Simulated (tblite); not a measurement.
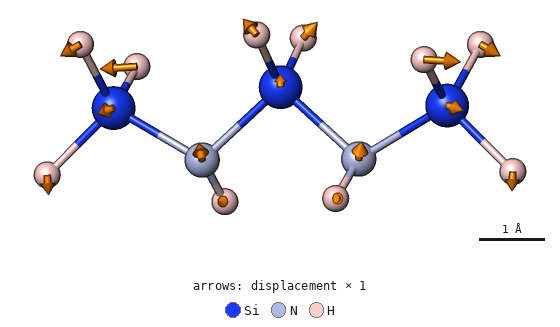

A relaxation of Si3N2H10. The starting structure is drawn; orange arrows show the displacements, at their true length. The two geometries are superimposed by the best rigid fit.

Style: ball-and-stick. Shown at a tilt.

Level of theory: GFN2-xTB geometry optimisation, gas phase (tblite 0.8.0). 

### Which element moves most?

Hydrogen: up to 0.60 Å, against 0.35 Å for nitrogen.

### What did the optimiser do to the structure, and how much energy did it gain?

Over 75 geometry steps the energy falls by 0.778 eV. The largest moves after the best rigid fit, 0.60 Å, are those of H atoms. Largest moves by element: H 0.60 Å, N 0.35 Å, Si 0.31 Å. Among the contacts that change: Si–Si 2.753 → 3.093 Å, N–Si 1.674 → 1.730 Å, H–Si 1.489 → 1.460 Å, N–Si 1.702 → 1.728 Å. Bond angles that change, for instance: Si–N–Si 109.3° → 126.9°, Si–N–Si 109.6° → 126.8°, N–Si–N 96.8° → 104.9°. Cost: 0.45 s on 1 thread of Intel(R) Xeon(R) Platinum 8488C, on a shared host.
